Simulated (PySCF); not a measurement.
# C₃H₃CrN₃ (+3): ligand-field states

Aim: compute the ligand-field states of C₃H₃CrN₃ (+3).

Computed with PySCF 2.14.0 and routines of our own; the level stands in each step. Atoms count from 0.

## (1) The system as given

10 atoms, charge 3, states of the metal's open shell are computed; geometry from: model geometry, bond lengths from ionic radii.

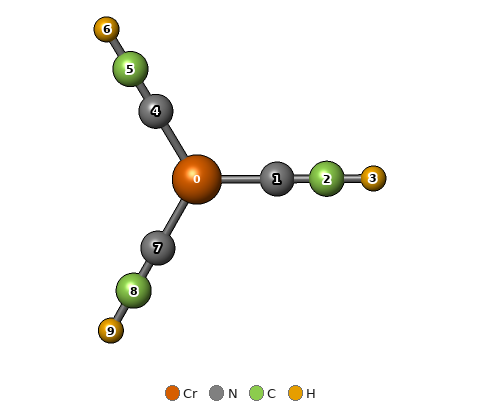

The starting geometry (chromium orange, nitrogen grey, carbon green, hydrogen amber); sticks join atoms by distance alone.

## (2) Ligand-field states: state-averaged CASSCF

Job settings and geometry (Å):

```
{"job": {"kind": "lf", "basis": {"metal": "x2c-TZVPall", "ligand": "x2c-SVPall"}, "nevpt": true}, "charge": 3, "metal": "Cr", "open_shell": "d3"}
Cr     0.000000     0.000000     0.000000
N      1.855000     0.000000     0.000000
C      3.005000     0.000000     0.000000
H      4.085000     0.000000     0.000000
N     -0.927500     1.606477     0.000000
C     -1.502500     2.602406     0.000000
H     -2.042500     3.537714     0.000000
N     -0.927500    -1.606477     0.000000
C     -1.502500    -2.602406     0.000000
H     -2.042500    -3.537714     0.000000
```

Level: state-averaged CASSCF of the metal d shell, SC-NEVPT2 on the averaged canonical orbitals, state-interaction spin-orbit coupling.

Launch:

```
$ OMP_NUM_THREADS=1 python lf_run.py task.json out
```

This one command runs all jobs of the session in turn.

The log of the run:

```text
basis functions 147, electrons 63, active (3e, 5o)
stage 1: DIIS on the effective Fock matrix, level shift 0.30
cycle   1  E = -1323.7352510681  dE = -1.324e+03  max|g| = 1.785e+00
cycle   2  E = -1324.4214845934  dE = -6.862e-01  max|g| = 1.971e+00
cycle   3  E = -1323.7559029774  dE =  6.656e-01  max|g| = 2.443e+00
cycle   4  E = -1326.7219513387  dE = -2.966e+00  max|g| = 6.115e-01
cycle   5  E = -1326.8771949728  dE = -1.552e-01  max|g| = 9.457e-02
cycle   6  E = -1326.8901987031  dE = -1.300e-02  max|g| = 6.897e-02
cycle   7  E = -1326.8954502359  dE = -5.252e-03  max|g| = 4.992e-02
cycle   8  E = -1326.8942553952  dE =  1.195e-03  max|g| = 7.134e-02
cycle   9  E = -1326.8959877454  dE = -1.732e-03  max|g| = 6.050e-02
cycle  10  E = -1326.8973079376  dE = -1.320e-03  max|g| = 5.306e-02
cycle  11  E = -1326.8984118760  dE = -1.104e-03  max|g| = 4.100e-02
cycle  12  E = -1326.8969530970  dE =  1.459e-03  max|g| = 5.706e-02
cycle  13  E = -1326.8938096796  dE =  3.143e-03  max|g| = 8.031e-02
cycle  14  E = -1326.8796499001  dE =  1.416e-02  max|g| = 1.403e-01
cycle  15  E = -1326.8332469090  dE =  4.640e-02  max|g| = 2.483e-01
stage 2: quasi-Newton rotations from the point of smallest gradient
cycle  17  E = -1326.8999036242  dE = -1.492e-03  max|g| = 2.042e-02
cycle  18  E = -1326.9002543757  dE = -3.508e-04  max|g| = 5.948e-03
cycle  19  E = -1326.9002768313  dE = -2.246e-05  max|g| = 1.025e-03
cycle  20  E = -1326.9002787675  dE = -1.936e-06  max|g| = 5.098e-04
cycle  21  E = -1326.9002790953  dE = -3.278e-07  max|g| = 3.403e-04
cycle  22  E = -1326.9002792214  dE = -1.261e-07  max|g| = 9.155e-05
cycle  23  E = -1326.9002792480  dE = -2.660e-08  max|g| = 3.361e-05
cycle  24  E = -1326.9002792514  dE = -3.331e-09  max|g| = 1.011e-05
cycle  25  E = -1326.9002792517  dE = -2.847e-10  max|g| = 1.619e-06
converged average energy = -1326.9002792517

 mult deg   label        CASSCF/cm-1   NEVPT2/cm-1
   4   1   4A2'                0.0           0.0
   4   2   4E'              1392.9        3736.6
   4   1   4A1''            2640.1        4945.2
   4   1   4A2''            2904.3        5099.1
   4   2   4E''             5378.9        7570.2
   2   2   2E''            12331.8       11608.8
   2   1   2A2'            14135.3       13655.9
   2   2   2E'             16079.1       15150.6
   2   1   2A1'            15068.1       15202.9
   2   2   2E''            17456.4       17405.4
   2   2   2E'             18268.7       18590.8
   2   2   2E'             18688.2       19466.9
   2   1   2A2''           19506.2       20246.8
   2   1   2A1''           19632.1       20326.2
   2   2   2E''            21005.3       20686.5
   4   1   4A2'            19567.5       20926.0
   2   2   2E'             23861.8       23424.8
   2   1   2A2'            24454.8       23966.0
   2   1   2A1''           24577.4       25117.0
   2   1   2A2''           24926.7       25526.8
   4   2   4E''            25580.4       25796.4
   2   2   2E''            28961.5       27586.9
   2   1   2A1'            30360.0       28752.6
   2   2   2E'             33165.5       34485.7
   2   2   2E''            33642.8       35121.1
   2   2   2E'             39279.6       36336.5
   2   2   2E''            41703.1       40103.2
   2   1   2A2'            43120.8       41693.5
   2   1   2A1''           44028.5       42149.3
   2   1   2A2''           44795.6       42579.4
   2   1   2A1'            54265.4       48064.4
   2   2   2E''            58817.0       52923.2
   2   2   2E'             72675.0       67874.2

spin-orbit levels / cm-1
      0.00  x2  4A2' 1.00
      0.52  x2  4A2' 1.00
   3504.68  x2  4E' 1.00
   3622.80  x2  4E' 0.97
   3773.55  x2  4E' 0.97
   3948.40  x2  4E' 0.98
   4695.53  x2  4A1'' 0.59 4A2'' 0.38
   4929.05  x2  4A1'' 0.75 4A2'' 0.22 4E' 0.03
   5199.51  x2  4A2'' 0.76 4A1'' 0.22
   5390.74  x2  4A2'' 0.61 4A1'' 0.39
   7474.16  x2  4E'' 1.00
   7558.03  x2  4E'' 1.00
   7631.52  x2  4E'' 0.99
   7694.73  x2  4E'' 1.00
  11483.03  x2  2E'' 0.99
  11733.74  x2  2E'' 0.99
  13644.41  x2  2A2' 0.99
  15141.51  x2  2E' 1.00
  15187.08  x2  2E' 0.98
  15264.80  x2  2A1' 0.98
  17276.47  x2  2E'' 0.99
  17594.83  x2  2E'' 0.97
  18482.21  x2  2E' 0.97
  18731.14  x2  2E' 0.99
  19261.31  x2  2E' 1.00
  19704.73  x2  2E' 1.00
  20095.44  x2  2A2'' 0.59 2A1'' 0.41
  20472.81  x2  2E'' 0.72 4A2' 0.26
  20521.67  x2  2A1'' 0.59 2A2'' 0.41
  20636.67  x2  2E'' 0.75 4A2' 0.24
```

Run time: 10 s. Hardware: 1 thread of AMD EPYC 7R43, shared host; peak memory 0.33 GiB.

From this job:

```csv
quantity,value
spin-orbit constant ζ,243 cm⁻¹
```

Powder susceptibility:

```csv
T (K),χT (cm³ K/mol),μ(eff)
2,1.781,3.77
5,1.792,3.79
10,1.795,3.79
20,1.797,3.79
30,1.798,3.79
50,1.801,3.79
75,1.804,3.80
100,1.808,3.80
150,1.814,3.81
200,1.820,3.81
250,1.826,3.82
300,1.833,3.83
```

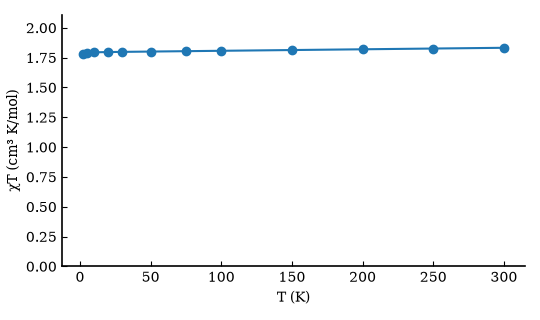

χT against temperature.

Orbitals, density, ELF and potential are computed afterwards from the orbital file.

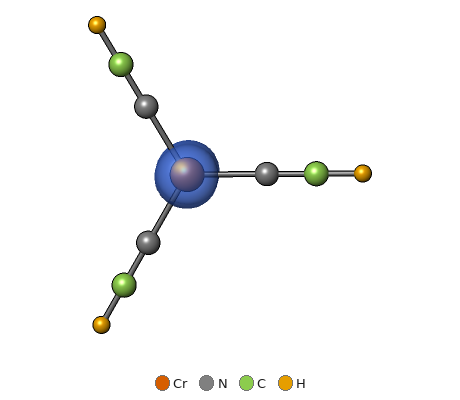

Spin density at ±0.2 e/Å³ (alpha excess blue, beta excess red).

In these pictures sticks join atoms by distance alone, so bonds to metals can be missing or extra.

## (3) Ligand-field states: state-averaged CASSCF (pyramidal angle at 95°)

Job settings and geometry (Å):

```
{"job": {"kind": "lf", "basis": {"metal": "x2c-TZVPall", "ligand": "x2c-SVPall"}, "nevpt": true, "reuse": true}, "charge": 3, "metal": "Cr", "open_shell": "d3"}
Cr     0.000000     0.000000     0.000000
N      1.847941     0.000000    -0.161674
C      2.993565     0.000000    -0.261903
H      4.069455     0.000000    -0.356031
N     -0.923971     1.600364    -0.161674
C     -1.496783     2.592503    -0.261903
H     -2.034728     3.524252    -0.356031
N     -0.923971    -1.600364    -0.161674
C     -1.496783    -2.592503    -0.261903
H     -2.034728    -3.524252    -0.356031
```

Method: state-averaged CASSCF of the metal d shell, SC-NEVPT2 on the averaged canonical orbitals, state-interaction spin-orbit coupling.

The log of the run:

```text
basis functions 147, electrons 63, active (3e, 5o)
start from the orbitals of the previous structure
stage 1: DIIS on the effective Fock matrix, level shift 0.30
cycle   1  E = -1323.9442218727  dE = -1.324e+03  max|g| = 1.693e+00
cycle   2  E = -1326.1909629276  dE = -2.247e+00  max|g| = 7.963e-01
cycle   3  E = -1326.5791120185  dE = -3.881e-01  max|g| = 7.537e-01
cycle   4  E = -1326.7983796446  dE = -2.193e-01  max|g| = 1.982e-01
cycle   5  E = -1326.8829966789  dE = -8.462e-02  max|g| = 7.796e-02
cycle   6  E = -1326.8976636593  dE = -1.467e-02  max|g| = 2.794e-02
cycle   7  E = -1326.8979882381  dE = -3.246e-04  max|g| = 4.914e-02
cycle   8  E = -1326.8904231040  dE =  7.565e-03  max|g| = 1.044e-01
cycle   9  E = -1326.8611783981  dE =  2.924e-02  max|g| = 1.889e-01
cycle  10  E = -1326.7485295047  dE =  1.126e-01  max|g| = 3.696e-01
cycle  11  E = -1326.2595680607  dE =  4.890e-01  max|g| = 9.350e-01
cycle  12  E = -1325.2413240763  dE =  1.018e+00  max|g| = 1.640e+00
cycle  13  E = -1324.0425763715  dE =  1.199e+00  max|g| = 2.078e+00
cycle  14  E = -1323.1344487043  dE =  9.081e-01  max|g| = 2.061e+00
cycle  15  E = -1322.5905911217  dE =  5.439e-01  max|g| = 1.872e+00
stage 2: quasi-Newton rotations from the point of smallest gradient
cycle  17  E = -1326.8994281725  dE = -1.765e-03  max|g| = 1.742e-02
cycle  18  E = -1326.8997663832  dE = -3.382e-04  max|g| = 8.905e-03
cycle  19  E = -1326.8998216971  dE = -5.531e-05  max|g| = 1.678e-03
cycle  20  E = -1326.8998293490  dE = -7.652e-06  max|g| = 1.019e-03
cycle  21  E = -1326.8998317670  dE = -2.418e-06  max|g| = 4.488e-04
cycle  22  E = -1326.8998322137  dE = -4.468e-07  max|g| = 2.207e-04
cycle  23  E = -1326.8998323094  dE = -9.568e-08  max|g| = 3.616e-05
cycle  24  E = -1326.8998323153  dE = -5.904e-09  max|g| = 1.177e-05
cycle  25  E = -1326.8998323158  dE = -4.773e-10  max|g| = 3.071e-06
converged average energy = -1326.8998323158

 mult deg   label        CASSCF/cm-1   NEVPT2/cm-1
   4   1   4A2                 0.0           0.0
   4   2   4E               2806.3        4612.1
   4   1   4A1              4157.0        5820.9
   4   1   4A2              5407.7        6662.5
   4   2   4E               6708.0        8366.1
   2   2   2E              13374.4       12107.8
   2   1   2A2             14994.2       13984.0
   2   2   2E              16908.5       15593.6
   2   1   2A1             16493.6       16093.0
   2   2   2E              18753.7       17844.6
   2   2   2E              19721.2       19737.0
   2   2   2E              20619.1       20714.6
   2   1   2A1             20750.3       20956.1
   4   1   4A2             20580.0       21395.7
   2   1   2A2             21479.7       21636.5
   2   2   2E              22531.8       21759.5
   2   2   2E              25019.8       24030.8
   2   1   2A2             25340.5       24898.1
   2   1   2A2             26436.1       25869.3
   2   1   2A1             26002.6       25998.8
   4   2   4E              26817.2       26511.2
   2   2   2E              30313.0       28406.2
   2   1   2A1             31696.6       29618.9
   2   2   2E              34288.8       35084.2
   2   2   2E              35043.7       35980.9
   2   2   2E              40749.3       37319.7
   2   2   2E              42965.0       40846.7
   2   1   2A2             44126.1       42134.4
   2   1   2A2             45318.2       42926.3
   2   1   2A1             45812.5       42985.9
   2   1   2A1             55854.3       49212.1
   2   2   2E              60153.7       53724.3
   2   2   2E              73670.4       68319.5

spin-orbit levels / cm-1
      0.00  x2  4A2 1.00
      5.34  x2  4A2 1.00
   4392.67  x2  4E 1.00
   4519.90  x2  4E 0.98
   4664.86  x2  4E 0.98
   4829.30  x2  4E 0.99
   5759.96  x2  4A1 0.90 4A2 0.09
   5857.71  x2  4A1 0.96
   6682.75  x2  4A2 0.97
   6760.96  x2  4A2 0.90 4A1 0.09
   8288.94  x2  4E 0.99
   8368.10  x2  4E 0.99
   8434.45  x2  4E 0.99
   8488.67  x2  4E 1.00
  12004.04  x2  2E 0.99
  12227.58  x2  2E 0.99
  13982.95  x2  2A2 0.99
  15560.55  x2  2E 0.99
  15660.02  x2  2E 0.98
  16150.01  x2  2A1 0.99
  17814.22  x2  2E 0.99
  17941.53  x2  2E 0.98
  19715.69  x2  2E 0.98
  19775.04  x2  2E 0.97
  20627.04  x2  2E 0.95
  20846.41  x2  2E 0.96
  20937.41  x2  2A1 0.90 2A2 0.07
  21269.48  x2  4A2 0.75 2E 0.23
  21352.66  x2  4A2 0.89 2E 0.11
  21715.23  x2  2A2 0.93 2A1 0.07
```

Run time: 7.7 s. Hardware: 1 thread of AMD EPYC 7R43, shared host; peak memory 0.34 GiB.

From this job:

```csv
quantity,value
spin-orbit constant ζ,244 cm⁻¹
```

Powder susceptibility:

```csv
T (K),χT (cm³ K/mol),μ(eff)
2,1.409,3.36
20,1.755,3.75
100,1.777,3.77
300,1.812,3.81
```

## (4) Ligand-field states: state-averaged CASSCF (pyramidal angle at 100°)

Job settings and geometry (Å):

```
{"job": {"kind": "lf", "basis": {"metal": "x2c-TZVPall", "ligand": "x2c-SVPall"}, "nevpt": true, "reuse": true}, "charge": 3, "metal": "Cr", "open_shell": "d3"}
Cr     0.000000     0.000000     0.000000
N      1.826818     0.000000    -0.322117
C      2.959347     0.000000    -0.521813
H      4.022940     0.000000    -0.709353
N     -0.913409     1.582071    -0.322117
C     -1.479674     2.562870    -0.521813
H     -2.011470     3.483968    -0.709353
N     -0.913409    -1.582071    -0.322117
C     -1.479674    -2.562870    -0.521813
H     -2.011470    -3.483968    -0.709353
```

Level: state-averaged CASSCF of the metal d shell, SC-NEVPT2 on the averaged canonical orbitals, state-interaction spin-orbit coupling.

The log of the run:

```text
basis functions 147, electrons 63, active (3e, 5o)
start from the orbitals of the previous structure
stage 1: DIIS on the effective Fock matrix, level shift 0.30
cycle   1  E = -1323.9527923425  dE = -1.324e+03  max|g| = 1.727e+00
cycle   2  E = -1326.2623860332  dE = -2.310e+00  max|g| = 7.377e-01
cycle   3  E = -1326.6300888934  dE = -3.677e-01  max|g| = 6.560e-01
cycle   4  E = -1326.8058904828  dE = -1.758e-01  max|g| = 1.563e-01
cycle   5  E = -1326.8852792218  dE = -7.939e-02  max|g| = 5.259e-02
cycle   6  E = -1326.8951348014  dE = -9.856e-03  max|g| = 4.691e-02
cycle   7  E = -1326.8963487222  dE = -1.214e-03  max|g| = 3.533e-02
cycle   8  E = -1326.8929383381  dE =  3.410e-03  max|g| = 9.027e-02
cycle   9  E = -1326.8813396871  dE =  1.160e-02  max|g| = 1.592e-01
cycle  10  E = -1326.8396241028  dE =  4.172e-02  max|g| = 2.800e-01
cycle  11  E = -1326.7065667698  dE =  1.331e-01  max|g| = 5.009e-01
cycle  12  E = -1326.3448086503  dE =  3.618e-01  max|g| = 8.768e-01
cycle  13  E = -1325.4898927296  dE =  8.549e-01  max|g| = 1.303e+00
cycle  14  E = -1324.4937907441  dE =  9.961e-01  max|g| = 1.979e+00
cycle  15  E = -1323.5448878824  dE =  9.489e-01  max|g| = 2.222e+00
stage 2: quasi-Newton rotations from the point of smallest gradient
cycle  17  E = -1326.8980905571  dE = -1.742e-03  max|g| = 1.394e-02
cycle  18  E = -1326.8983255738  dE = -2.350e-04  max|g| = 8.986e-03
cycle  19  E = -1326.8983961385  dE = -7.056e-05  max|g| = 1.533e-03
cycle  20  E = -1326.8984025594  dE = -6.421e-06  max|g| = 8.209e-04
cycle  21  E = -1326.8984044955  dE = -1.936e-06  max|g| = 5.547e-04
cycle  22  E = -1326.8984048876  dE = -3.921e-07  max|g| = 2.469e-04
cycle  23  E = -1326.8984049829  dE = -9.523e-08  max|g| = 3.937e-05
cycle  24  E = -1326.8984049903  dE = -7.447e-09  max|g| = 1.311e-05
cycle  25  E = -1326.8984049910  dE = -7.049e-10  max|g| = 4.290e-06
converged average energy = -1326.8984049910

 mult deg   label        CASSCF/cm-1   NEVPT2/cm-1
   4   1   4A2                 0.0           0.0
   4   2   4E               5024.1        6638.3
   4   1   4A1              5950.0        7444.6
   4   2   4E               8752.6       10238.7
   4   1   4A2              9751.1       10696.2
   2   2   2E              14750.6       13268.5
   2   1   2A2             15952.6       14726.0
   2   2   2E              17863.8       16363.0
   2   1   2A1             18774.1       18195.5
   2   2   2E              20612.0       19182.3
   2   2   2E              21852.1       21830.2
   4   1   4A2             21680.3       22272.1
   2   1   2A1             22520.8       22547.2
   2   2   2E              24028.9       23922.3
   2   2   2E              25031.3       24289.8
   2   1   2A2             24621.7       24594.7
   2   2   2E              26578.2       25315.9
   2   1   2A2             26982.4       26527.4
   2   1   2A1             27264.1       26888.0
   4   2   4E              28555.1       28099.1
   2   1   2A2             29113.5       28269.4
   2   2   2E              32417.2       30383.0
   2   1   2A1             33730.7       31647.6
   2   2   2E              35740.1       36376.0
   2   2   2E              37290.3       37999.6
   2   2   2E              43154.4       39688.3
   2   2   2E              44782.1       42527.1
   2   1   2A2             45262.7       43023.1
   2   1   2A1             47003.5       43848.1
   2   1   2A2             47168.6       44631.1
   2   1   2A1             58557.9       51934.2
   2   2   2E              62193.6       55582.9
   2   2   2E              74719.4       69126.1

spin-orbit levels / cm-1
      0.00  x2  4A2 1.00
      6.61  x2  4A2 1.00
   6444.03  x2  4E 0.99
   6555.39  x2  4E 0.98
   6677.23  x2  4E 0.96 4A1 0.04
   6823.37  x2  4E 0.98
   7456.45  x2  4A1 0.97
   7499.49  x2  4A1 0.94 4E 0.05
  10127.37  x2  4E 0.90 4A2 0.10
  10218.81  x2  4E 0.98
  10251.92  x2  4E 0.92 4A2 0.07
  10335.81  x2  4E 0.99
  10760.47  x2  4A2 0.92 4E 0.07
  10786.10  x2  4A2 0.89 4E 0.11
  13195.09  x2  2E 0.99
  13366.54  x2  2E 0.99
  14732.64  x2  2A2 0.99
  16322.61  x2  2E 0.99
  16444.24  x2  2E 0.99
  18239.94  x2  2A1 0.99
  19185.67  x2  2E 0.99
  19235.58  x2  2E 0.99
  21734.99  x2  2E 0.99
  21954.99  x2  2E 0.97
  22274.76  x2  4A2 0.96
  22275.19  x2  4A2 0.98
  22555.71  x2  2A1 0.98
  23861.99  x2  2E 0.95 2E 0.04
  23926.79  x2  2E 0.78 2E 0.20
  24303.67  x2  2E 0.70 2E 0.21 2E 0.08
```

Wall time 8 s (1 thread of AMD EPYC 7R43, shared host); peak memory 0.33 GiB.

Key values:

```csv
quantity,value
spin-orbit constant ζ,244 cm⁻¹
```

Powder susceptibility:

```csv
T (K),χT (cm³ K/mol),μ(eff)
2,1.341,3.27
20,1.754,3.75
100,1.782,3.77
300,1.815,3.81
```

[end of part 1 of 2]
